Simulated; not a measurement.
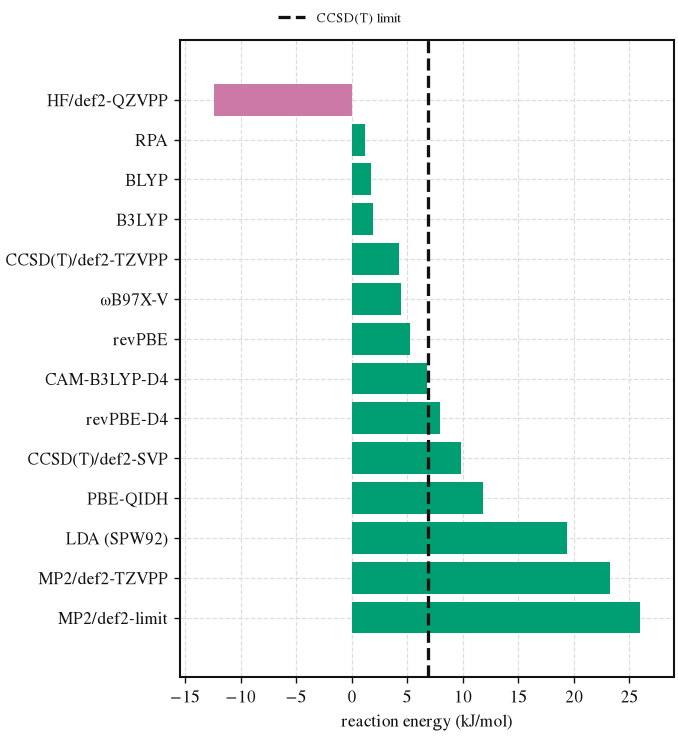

Electronic reaction energy of CH₆ClNSi (CN[SiH2]Cl) + CF₃ (F[C](F)F) [doublet] → CH₅ClNSi (C[N][SiH2]Cl) [doublet] + CHF₃ (FC(F)F) (SMILES in brackets) at several levels (functionals in def2-TZVPP unless a basis is named), isolated molecules at PBE0-D4 triple-zeta geometries, minima by their frequencies, no zero-point or thermal terms. The line is frozen-core CCSD(T) at the basis limit (MP2 extrapolated from triple and quadruple zeta, plus CCSD(T) less MP2 in a smaller set). RPA and PBE-QIDH hold a correlation term that converges slowly with the basis, so part of the distance to the limit is basis error. No dispersion term is added to BLYP, B3LYP, revPBE and PBE-QIDH. The distance of CCSD(T)/def2-TZVPP, CCSD(T)/def2-SVP and MP2/def2-TZVPP to the limit includes basis error.

### What do zero-point energy and temperature add?

Zero-point change −4.5 kJ/mol; at 298.15 K and 1 bar the CCSD(T) limit plus thermal terms gives an enthalpy of reaction of 3.1 and a free energy of −1.4 kJ/mol (harmonic PBE0-D4 modes, ideal gas).

### Give the values.

| level | kJ/mol | less CCSD(T) limit |
| --- | --- | --- |
| HF/def2-QZVPP | −12.4 | −19.3 |
| RPA | 1.2 | −5.7 |
| BLYP | 1.8 | −5.2 |
| B3LYP | 2.0 | −4.9 |
| CCSD(T)/def2-TZVPP | 4.2 | −2.7 |
| ωB97X-V | 4.4 | −2.5 |
| revPBE | 5.3 | −1.6 |
| CAM-B3LYP-D4 | 6.8 | −0.1 |
| revPBE-D4 | 7.9 | 1.0 |
| CCSD(T)/def2-SVP | 9.8 | 2.9 |
| PBE-QIDH | 11.8 | 4.9 |
| LDA (SPW92) | 19.4 | 12.5 |
| MP2/def2-TZVPP | 23.2 | 16.3 |
| MP2/def2-limit | 25.9 | 19.0 |
| CCSD(T) limit | 6.9 | 0.0 |

Known limits of this run: one conformer of each flexible molecule.
